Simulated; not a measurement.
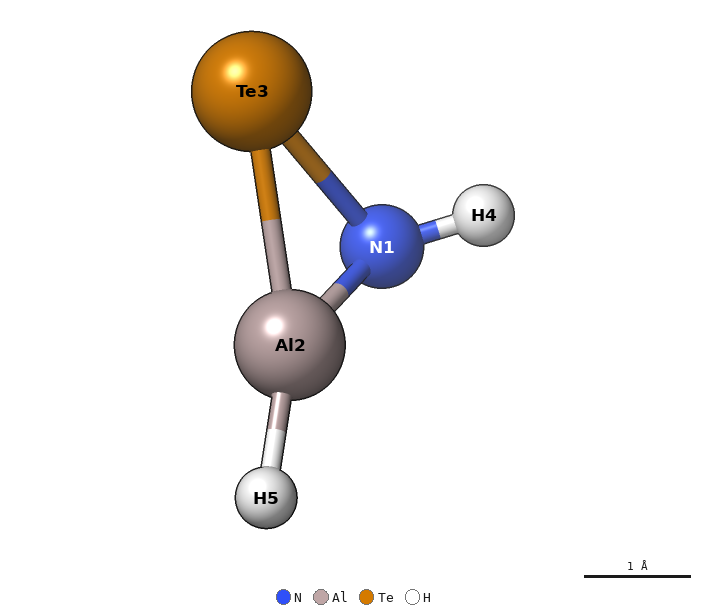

The view is orthographic, and the bar gives the scale. Computed geometry: PBE0-D4/def2-TZVP optimisation. No frequency run is at hand to confirm it as a minimum.

Give an XYZ file in the frame of the picture: x to the right, y up, z towards the viewer, origin at the mean of the atomic positions.

```xyz
5
AlH2NTe
N    0.45   0.31  -0.81
Al  -0.43  -0.63   0.42
Te  -0.79   1.79   0.25
H    1.42   0.61  -0.82
H   -0.65  -2.08   0.96
```

Cost: the PBE0-D4/def2-TZVP relaxation behind this (5 atoms in its input) took 35 s (wall time) on 2 threads (processor not recorded). The program was a development build.
